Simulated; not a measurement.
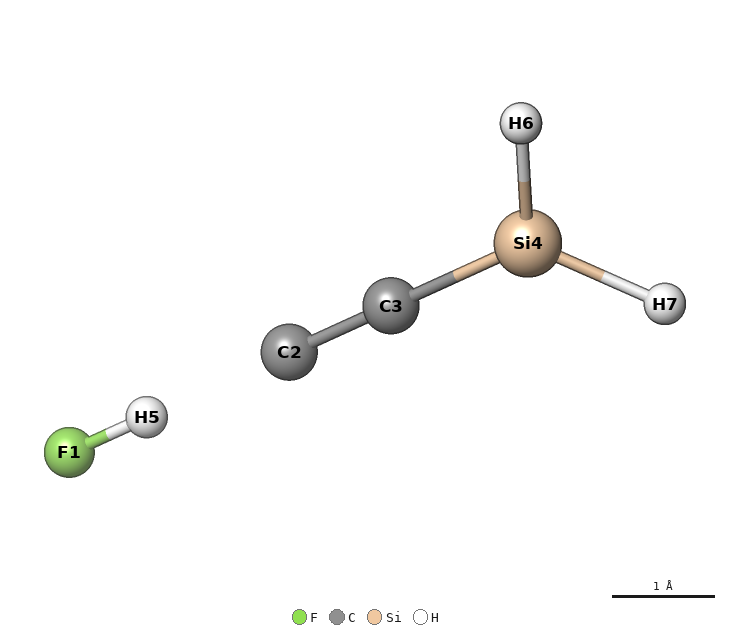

Numbered structure. The computed structure is the end point of a PBE0-D4/def2-TZVP optimisation. No frequency run is at hand to confirm it as a minimum.

What are the angles C2–C3–Si4, C3–Si4–H6, H6–Si4–H7?

```tsv
angle	degrees
C2–C3–Si4	179.9
C3–Si4–H6	123.0
H6–Si4–H7	114.1
```

The PBE0-D4/def2-TZVP run behind this (7 atoms in its input) needed 27 s (wall time) on 2 threads of AMD EPYC 7R13. The host was shared with other jobs. The program was a development build.
